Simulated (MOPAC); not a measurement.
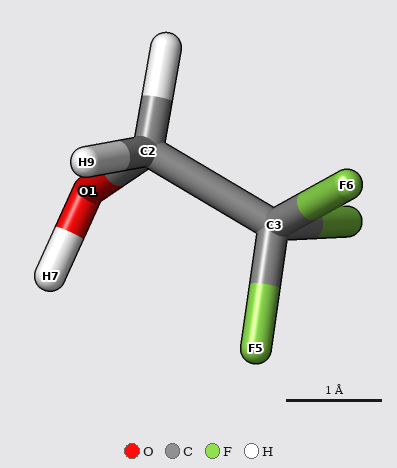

Figure 1. The structure (stick view, seen at a tilt; atoms are numbered from 1 in the order of the input). Bond lengths as drawn: C–C 1.54 Å, C–F 1.33 Å, C–H 1.11 Å, C–O 1.40 Å and H–O 0.99 Å.

**Frequency calculation of C2H3F3O (part 1 of 2)**

C2H3F3O, SMILES OCC(F)(F)F, computed with PM7, closed shell, dispersion built in (MOPAC 23.2.5).

The geometry was optimised with PM7.

### Input (input.mop)
```
THERMO(200,600,200) FORCE PM7 THREADS=1 AUX(PRECISION=6)
C2H3F3O

O 0.158307 1 -1.497589 1 -0.514908 1
C 0.203868 1 -0.527843 1 0.490250 1
C -0.310811 1 0.801713 1 -0.103184 1
F -1.484562 1 0.695283 1 -0.714942 1
F 0.507340 1 1.318473 1 -1.019449 1
F -0.470019 1 1.769355 1 0.798208 1
H 0.883314 1 -1.371601 1 -1.170671 1
H -0.489444 1 -0.919385 1 1.267794 1
H 1.217406 1 -0.422285 1 0.920303 1
```

Machine: 1 thread of Intel Xeon @ 2.50GHz (Skylake/Cascade Lake), 192 GiB of memory available, shared host.

Run as:
```bash
mopac input.mop
```

### Log
```
MOPAC v23.2.5
PM7 CALCULATION RESULTS

 *  PM7        - The PM7 Hamiltonian to be used
 *  FORCE      - FORCE CALCULATION SPECIFIED
 *  THREADS=1  - MULTI-THREADING NOT USED
 *  AUX        - OUTPUT AUXILIARY INFORMATION
 *  THERMO     - THERMODYNAMIC QUANTITIES TO BE CALCULATED
THERMO(200,600,200) FORCE PM7 THREADS=1 AUX(PRECISION=6)
 C2H3F3O

   ATOM   CHEMICAL          X               Y               Z
  NUMBER   SYMBOL      (ANGSTROMS)     (ANGSTROMS)     (ANGSTROMS)

     1       O          0.15830700  *  -1.49758900  *  -0.51490800  *
     2       C          0.20386800  *  -0.52784300  *   0.49025000  *
     3       C         -0.31081100  *   0.80171300  *  -0.10318400  *
     4       F         -1.48456200  *   0.69528300  *  -0.71494200  *
     5       F          0.50734000  *   1.31847300  *  -1.01944900  *
     6       F         -0.47001900  *   1.76935500  *   0.79820800  *
     7       H          0.88331400  *  -1.37160100  *  -1.17067100  *
     8       H         -0.48944400  *  -0.91938500  *   1.26779400  *
     9       H          1.21740600  *  -0.42228500  *   0.92030300  *

          CARTESIAN COORDINATES

    NO.       ATOM           X           Y           Z

     1         O          0.1583     -1.4976     -0.5149
     2         C          0.2039     -0.5278      0.4902
     3         C         -0.3108      0.8017     -0.1032
     4         F         -1.4846      0.6953     -0.7149
     5         F          0.5073      1.3185     -1.0194
     6         F         -0.4700      1.7694      0.7982
     7         H          0.8833     -1.3716     -1.1707
     8         H         -0.4894     -0.9194      1.2678
     9         H          1.2174     -0.4223      0.9203

           Empirical Formula: C2 H3 O F3  =     9 atoms

      MOLECULAR POINT GROUP   :   C1

      RHF CALCULATION, NO. OF DOUBLY OCCUPIED LEVELS = 19

          HEAT OF FORMATION =    -209.671366 KCALS/MOLE

          CARTESIAN COORDINATE DERIVATIVES

   NUMBER  ATOM         X            Y            Z

     1       O     -0.012949    -0.019262     0.011521
     2       C      0.044928     0.011918     0.002603
     3       C     -0.024712    -0.011509     0.017037
     4       F      0.007629    -0.008117    -0.018333
     5       F     -0.026017     0.016317    -0.011702
     6       F      0.035658    -0.003962     0.014124
     7       H     -0.017506     0.018993    -0.010799
     8       H     -0.017732     0.012939     0.009373
     9       H      0.010701    -0.017320    -0.013825

 DIPOLE           X         Y         Z       TOTAL
 POINT-CHG.     0.291    -2.696    -1.002     2.891
 HYBRID        -0.147     0.568    -0.272     0.647
 SUM            0.144    -2.127    -1.274     2.484

          GRADIENT NORM =   0.09412

          MOLECULAR WEIGHT =  100.04

          ROTATIONAL CONSTANTS IN CM(-1)

          A =    0.18335793   B =    0.09431632   C =    0.09287082

           PRINCIPAL MOMENTS OF INERTIA IN UNITS OF 10**(-40)*GRAM-CM**2

          A =      152.6673   B =      296.7965   C =      301.4160

          ORIENTATION OF MOLECULE IN FORCE CALCULATION

    NO.       ATOM         X         Y         Z

     1          O      -1.5863   -1.2933    0.0118
     2          C      -0.1889   -1.2933    0.0118
     3          C       0.2901    0.1748    0.0118
     4          F      -0.2620    0.9173    0.9642
     5          F       0.0164    0.8157   -1.1241
     6          F       1.6048    0.3136    0.1748
     7          H      -1.9469   -1.0506   -0.8728
     8          H       0.0761   -1.8056    0.9636
     9          H       0.2267   -1.8625   -0.8406

    FIRST DERIVATIVES WILL BE USED IN THE CALCULATION OF SECOND DERIVATIVES

          ESTIMATED TIME TO COMPLETE CALCULATION =        0.42 SECONDS

    FOR POINT-GROUP C1   THERE ARE   1 UNIQUE SYMMETRY FUNCTIONS.

 STEP:   1 TIME =     0.01 SECS, INTEGRAL =      0.01 TIME LEFT: 172799.98
 STEP:   2 TIME =     0.01 SECS, INTEGRAL =      0.02 TIME LEFT: 172799.98
 STEP:   3 TIME =     0.01 SECS, INTEGRAL =      0.02 TIME LEFT: 172799.97
 STEP:   4 TIME =     0.01 SECS, INTEGRAL =      0.03 TIME LEFT: 172799.96
 STEP:   5 TIME =     0.00 SECS, INTEGRAL =      0.04 TIME LEFT: 172799.96
 STEP:   6 TIME =     0.01 SECS, INTEGRAL =      0.04 TIME LEFT: 172799.95
 STEP:   7 TIME =     0.01 SECS, INTEGRAL =      0.05 TIME LEFT: 172799.94
 STEP:   8 TIME =     0.01 SECS, INTEGRAL =      0.06 TIME LEFT: 172799.93
 STEP:   9 TIME =     0.01 SECS, INTEGRAL =      0.07 TIME LEFT: 172799.92
 STEP:  10 TIME =     0.01 SECS, INTEGRAL =      0.08 TIME LEFT: 172799.91
 STEP:  11 TIME =     0.01 SECS, INTEGRAL =      0.09 TIME LEFT: 172799.90
 STEP:  12 TIME =     0.01 SECS, INTEGRAL =      0.10 TIME LEFT: 172799.89
 STEP:  13 TIME =     0.01 SECS, INTEGRAL =      0.11 TIME LEFT: 172799.88
 STEP:  14 TIME =     0.01 SECS, INTEGRAL =      0.12 TIME LEFT: 172799.87
 STEP:  15 TIME =     0.01 SECS, INTEGRAL =      0.13 TIME LEFT: 172799.86
 STEP:  16 TIME =     0.01 SECS, INTEGRAL =      0.14 TIME LEFT: 172799.86
 STEP:  17 TIME =     0.01 SECS, INTEGRAL =      0.15 TIME LEFT: 172799.84
 STEP:  18 TIME =     0.01 SECS, INTEGRAL =      0.16 TIME LEFT: 172799.84
 STEP:  19 TIME =     0.01 SECS, INTEGRAL =      0.17 TIME LEFT: 172799.82
 STEP:  20 TIME =     0.01 SECS, INTEGRAL =      0.18 TIME LEFT: 172799.82
 STEP:  21 TIME =     0.01 SECS, INTEGRAL =      0.18 TIME LEFT: 172799.81
 STEP:  22 TIME =     0.01 SECS, INTEGRAL =      0.19 TIME LEFT: 172799.80
 STEP:  23 TIME =     0.01 SECS, INTEGRAL =      0.20 TIME LEFT: 172799.79
 STEP:  24 TIME =     0.01 SECS, INTEGRAL =      0.21 TIME LEFT: 172799.79
 STEP:  25 TIME =     0.01 SECS, INTEGRAL =      0.21 TIME LEFT: 172799.78
 STEP:  26 TIME =     0.01 SECS, INTEGRAL =      0.22 TIME LEFT: 172799.77
 STEP:  27 TIME =     0.01 SECS, INTEGRAL =      0.23 TIME LEFT: 172799.76

(To convert to Hartree/Bohr^2, multiply by (10^(-21) x N x a0^2)/(4.184 x 627.51) =  0.0642)

           FORCE MATRIX IN MILLIDYNES/ANGSTROM

                  O  1       C  2       C  3       F  4       F  5       F  6
 ------------------------------------------------------------------------------
     O    1   8.623867
     C    2   4.765542  12.057902
     C    3   0.944719   2.362921  18.417711
     F    4   0.049201   0.813129   7.773760   9.557686
     F    5   0.052592   0.805783   7.542361   1.135082   9.332980
     F    6   0.114027   0.713305   7.578606   1.109539   1.117957   9.372648
     H    7   4.014790   1.015459   0.140850   0.016512   0.033950   0.026904
     H    8   0.769381   3.242751   0.664915   0.029710   0.067343   0.031659
     H    9   0.710805   3.251694   0.668001   0.070132   0.034129   0.028931

                  H  7       H  8       H  9
 ------------------------------------------
     H    7   4.524335
     H    8   0.113781   4.138333
     H    9   0.066931   0.423658   4.132081

          HEAT OF FORMATION =    -209.671366 KCALS/MOLE

          ZERO POINT ENERGY      33.478 KCAL/MOL

           NORMAL COORDINATE ANALYSIS (Total motion = 1 Angstrom)

   Root No.       1         2         3         4         5         6         7         8

                 1 A       2 A       3 A       4 A       5 A       6 A       7 A       8 A

                  54.0     213.9     309.6     341.4     372.1     457.8     484.5     578.9

   x  O    1    0.0023    0.0164   -0.0097   -0.0358    0.0621   -0.0055    0.0629   -0.0463
   y  O    1   -0.0025    0.2341   -0.0270   -0.0478    0.0341   -0.0087    0.0235   -0.0461
   z  O    1    0.1029    0.0047   -0.0243   -0.0079   -0.0097    0.0064   -0.0008   -0.0011
   x  C    2    0.0025    0.0268   -0.0094   -0.0335    0.0562   -0.0049    0.0498   -0.0358
   y  C    2   -0.0011   -0.0362    0.0006    0.0071   -0.0051   -0.0028    0.0693    0.1261
   z  C    2   -0.0752   -0.0011   -0.0461    0.0598    0.0315    0.0336    0.0097   -0.0091
   x  C    3    0.0019    0.0491    0.0080    0.0088    0.0158    0.0183   -0.0705    0.0868
   y  C    3   -0.0010   -0.0501   -0.0046   -0.0036   -0.0056   -0.0101    0.0780    0.0791
   z  C    3   -0.0245    0.0008    0.0264   -0.0064    0.0088   -0.1038   -0.0177    0.0055
   x  F    4   -0.0451   -0.0527    0.0421   -0.0215   -0.0724    0.0796   -0.0039   -0.0573
   y  F    4   -0.0263   -0.1450    0.0406   -0.0501    0.0144   -0.0593   -0.0273   -0.0351
   z  F    4   -0.0320    0.0164    0.0108    0.0142   -0.0568   -0.0379    0.1125    0.0142
   x  F    5    0.0513   -0.0347   -0.0308    0.0634   -0.0579   -0.0716    0.0194   -0.0535
   y  F    5    0.0273   -0.1089   -0.0713    0.0224    0.0267    0.0601   -0.0336   -0.0346
   z  F    5   -0.0210   -0.0127   -0.0048   -0.0055    0.0438   -0.0492   -0.1110   -0.0279
   x  F    6   -0.0060    0.0266    0.0017    0.0093    0.0238   -0.0100   -0.0669    0.1244
   y  F    6   -0.0017    0.1169    0.0354    0.0461   -0.0847    0.0086   -0.0690   -0.0276
   z  F    6    0.0369   -0.0037    0.0329   -0.0530   -0.0141    0.1096   -0.0008    0.0188
   x  H    7   -0.1092    0.0630   -0.0414   -0.0095    0.0817    0.0054    0.0535   -0.0799
   y  H    7    0.0888    0.0330    0.4061    0.3632    0.4347    0.1176    0.1572   -0.1344
   z  H    7    0.1732   -0.0692    0.1074    0.0938    0.0924    0.0368    0.0410   -0.0105
   x  H    8    0.1221   -0.0364    0.0103   -0.0872    0.0190   -0.0525    0.0711   -0.0205
   y  H    8   -0.0727   -0.0619   -0.0889    0.0688    0.0022    0.1396    0.0993    0.1258
   z  H    8   -0.1468   -0.0032   -0.1040    0.1108    0.0455    0.1319    0.0237   -0.0098
   x  H    9   -0.1056   -0.0438   -0.0431   -0.0074    0.0623    0.0123    0.0914   -0.0284
   y  H    9    0.0618   -0.0775    0.0710   -0.0610   -0.0286   -0.1437    0.0627    0.1304
   z  H    9   -0.1698    0.0012   -0.1158    0.1173    0.0488    0.1432    0.0317   -0.0124

   Root No.       9        10        11        12        13        14        15        16

                 9 A      10 A      11 A      12 A      13 A      14 A      15 A      16 A

                 897.4     944.0    1098.3    1181.1    1280.8    1313.6    1378.5    1381.0

   x  O    1    0.0210   -0.0202   -0.0396   -0.1228   -0.0062   -0.0277   -0.0064    0.0134
   y  O    1   -0.0047   -0.0029   -0.0029    0.0039    0.0068   -0.0054   -0.0097   -0.0119
   z  O    1    0.0021   -0.0101   -0.0029    0.0255    0.0019   -0.0046    0.0148    0.0439
   x  C    2    0.0160    0.0082    0.0336    0.1199   -0.0259    0.1037   -0.0009   -0.0370
   y  C    2    0.1984    0.0250    0.0011   -0.0020   -0.0662   -0.0041   -0.0096    0.0136
   z  C    2   -0.0296    0.0887   -0.0167   -0.0308   -0.0029    0.0092   -0.0142   -0.0441
   x  C    3   -0.0204   -0.0020   -0.0014   -0.0111    0.0022    0.0148    0.0744    0.0002
   y  C    3   -0.0759   -0.0067   -0.0009   -0.0073    0.0537   -0.0029    0.1559   -0.0377
   z  C    3    0.0007   -0.0003   -0.0099    0.0058   -0.0041    0.0014   -0.0071    0.0071
   x  F    4    0.0365    0.0118   -0.0053    0.0016    0.0103   -0.0014    0.0162   -0.0050
   y  F    4   -0.0441   -0.0202    0.0101    0.0006   -0.0163    0.0032   -0.0269    0.0078
   z  F    4   -0.0639   -0.0198    0.0102   -0.0009   -0.0184    0.0034   -0.0305    0.0084
   x  F    5    0.0201   -0.0022    0.0026   -0.0009    0.0051   -0.0002    0.0083   -0.0036
   y  F    5   -0.0450    0.0100   -0.0088    0.0041   -0.0149    0.0022   -0.0275    0.0064
   z  F    5    0.0840   -0.0092    0.0125   -0.0069    0.0229   -0.0032    0.0423   -0.0122
   x  F    6   -0.0717   -0.0098    0.0012    0.0052   -0.0101   -0.0137   -0.0633    0.0064
   y  F    6    0.0008   -0.0011   -0.0008   -0.0020   -0.0021   -0.0033   -0.0106    0.0023
   z  F    6   -0.0102    0.0016    0.0000    0.0003   -0.0012   -0.0017   -0.0076    0.0004
   x  H    7   -0.0735    0.1694    0.1582    0.0584    0.0179   -0.0615    0.1509    0.4726
   y  H    7   -0.0278    0.0118    0.0372    0.0447    0.0251   -0.0271    0.0110    0.0617
   z  H    7    0.0367   -0.0958   -0.0908   -0.0454   -0.0083    0.0286   -0.0606   -0.1952
   x  H    8   -0.0040    0.1819    0.3303   -0.0148    0.1093   -0.3235   -0.1382   -0.2241
   y  H    8    0.2227   -0.2246    0.2092   -0.1005    0.3281    0.0824   -0.1935    0.0525
   z  H    8    0.0280   -0.1294    0.0082   -0.0562    0.1605    0.1698   -0.0959    0.0472
   x  H    9    0.0822   -0.1017   -0.2150    0.4968    0.1556   -0.2985   -0.0566    0.0179
   y  H    9    0.0835    0.2524   -0.2130    0.0525    0.3170    0.0754   -0.1795    0.0515
   z  H    9    0.0600   -0.1518    0.0164    0.1369   -0.1598   -0.2254    0.0978   -0.0464

   Root No.      17        18        19        20        21

                17 A      18 A      19 A      20 A      21 A

                1486.9    1502.7    2634.0    2705.7    2802.0

   x  O    1   -0.0071    0.0047    0.0005   -0.0042   -0.0202
   y  O    1    0.0003   -0.0005   -0.0008    0.0011    0.0116
   z  O    1   -0.0062    0.0031    0.0009   -0.0006   -0.0423
   x  C    2   -0.0179    0.0186    0.0050   -0.0198   -0.0062
   y  C    2   -0.0037   -0.0028   -0.0023    0.0316    0.0005
   z  C    2   -0.0154   -0.0269   -0.0530   -0.0032   -0.0106
   x  C    3    0.2216   -0.2087    0.0004    0.0010    0.0004
   y  C    3   -0.0722    0.0930    0.0001    0.0074   -0.0015
   z  C    3    0.2171    0.2477   -0.0031   -0.0000    0.0003
   x  F    4    0.0010    0.0609   -0.0001    0.0001   -0.0000
   y  F    4   -0.0050   -0.0804    0.0004   -0.0005    0.0002
   z  F    4   -0.0106   -0.1037    0.0002   -0.0005    0.0000
   x  F    5   -0.0265   -0.0071    0.0001    0.0000   -0.0001
   y  F    5    0.0573    0.0233   -0.0005   -0.0004    0.0001
   z  F    5   -0.1006   -0.0465    0.0003    0.0005   -0.0002
   x  F    6   -0.1059    0.0712   -0.0000   -0.0002    0.0001
   y  F    6   -0.0113    0.0067   -0.0000    0.0000    0.0003
   z  F    6   -0.0160    0.0046   -0.0001   -0.0000   -0.0000
   x  H    7   -0.0840    0.0408   -0.0182    0.0040    0.3904
   y  H    7   -0.0241    0.0124    0.0137   -0.0022   -0.1975
   z  H    7    0.0187   -0.0112   -0.0462    0.0050    0.7295
   x  H    8    0.1830   -0.0503    0.1198    0.1161    0.0128
   y  H    8    0.1602    0.0444   -0.2233   -0.2207   -0.0156
   z  H    8    0.0383    0.0338    0.3620    0.4039    0.0259
   x  H    9    0.0627   -0.1554   -0.1726    0.1716   -0.0128
   y  H    9   -0.0099   -0.1734    0.2489   -0.2422    0.0304
   z  H    9    0.0383    0.0420    0.3296   -0.3613    0.0425

           MASS-WEIGHTED COORDINATE ANALYSIS (NORMAL COORDINATES)

   Root No.       1         2         3         4         5         6         7         8

                 1 A       2 A       3 A       4 A       5 A       6 A       7 A       8 A

                  54.0     213.9     309.6     341.4     372.1     457.8     484.5     578.9

   x  O    1    0.0121    0.0467   -0.0544   -0.1944    0.2810   -0.0233    0.2456   -0.1852
   y  O    1   -0.0134    0.6672   -0.1522   -0.2596    0.1542   -0.0364    0.0918   -0.1847
   z  O    1    0.5541    0.0134   -0.1367   -0.0427   -0.0440    0.0267   -0.0032   -0.0044
   x  C    2    0.0114    0.0662   -0.0460   -0.1573    0.2204   -0.0180    0.1687   -0.1244
   y  C    2   -0.0052   -0.0894    0.0031    0.0332   -0.0200   -0.0101    0.2346    0.4374
   z  C    2   -0.3508   -0.0028   -0.2248    0.2813    0.1235    0.1225    0.0329   -0.0317
   x  C    3    0.0088    0.1212    0.0390    0.0415    0.0620    0.0668   -0.2387    0.3010
   y  C    3   -0.0048   -0.1236   -0.0223   -0.0168   -0.0218   -0.0366    0.2641    0.2745
   z  C    3   -0.1142    0.0020    0.1288   -0.0300    0.0346   -0.3781   -0.0599    0.0191
   x  F    4   -0.2644   -0.1638    0.2581   -0.1270   -0.3570    0.3643   -0.0165   -0.2502
   y  F    4   -0.1545   -0.4503    0.2493   -0.2963    0.0711   -0.2716   -0.1163   -0.1532
   z  F    4   -0.1879    0.0509    0.0660    0.0842   -0.2804   -0.1737    0.4786    0.0618
   x  F    5    0.3013   -0.1078   -0.1892    0.3748   -0.2855   -0.3277    0.0826   -0.2333
   y  F    5    0.1603   -0.3381   -0.4378    0.1327    0.1317    0.2751   -0.1428   -0.1509
   z  F    5   -0.1231   -0.0393   -0.0295   -0.0323    0.2159   -0.2254   -0.4725   -0.1219
   x  F    6   -0.0353    0.0827    0.0106    0.0553    0.1174   -0.0457   -0.2846    0.5429
   y  F    6   -0.0097    0.3630    0.2170    0.2724   -0.4179    0.0395   -0.2937   -0.1206
   z  F    6    0.2168   -0.0114    0.2020   -0.3136   -0.0697    0.5020   -0.0035    0.0818
   x  H    7   -0.1475    0.0450   -0.0585   -0.0129    0.0928    0.0057    0.0524   -0.0803
   y  H    7    0.1200    0.0236    0.5742    0.4947    0.4938    0.1241    0.1541   -0.1351
   z  H    7    0.2340   -0.0495    0.1519    0.1278    0.1050    0.0389    0.0402   -0.0106
   x  H    8    0.1650   -0.0261    0.0146   -0.1187    0.0216   -0.0554    0.0697   -0.0207
   y  H    8   -0.0982   -0.0443   -0.1258    0.0937    0.0025    0.1472    0.0973    0.1265
   z  H    8   -0.1985   -0.0023   -0.1471    0.1509    0.0516    0.1391    0.0233   -0.0099
   x  H    9   -0.1428   -0.0313   -0.0609   -0.0101    0.0707    0.0130    0.0895   -0.0285
   y  H    9    0.0835   -0.0554    0.1003   -0.0831   -0.0325   -0.1515    0.0614    0.1311
   z  H    9   -0.2295    0.0008   -0.1637    0.1598    0.0554    0.1510    0.0311   -0.0124

   Root No.       9        10        11        12        13        14        15        16

                 9 A      10 A      11 A      12 A      13 A      14 A      15 A      16 A

                 897.4     944.0    1098.3    1181.1    1280.8    1313.6    1378.5    1381.0
```

The MOPAC run behind this (9 atoms in its input) took 0.32 s (wall time) on one thread of Intel Xeon Platinum 8259CL (Skylake/Cascade Lake). The machine was shared, so the time is rough.
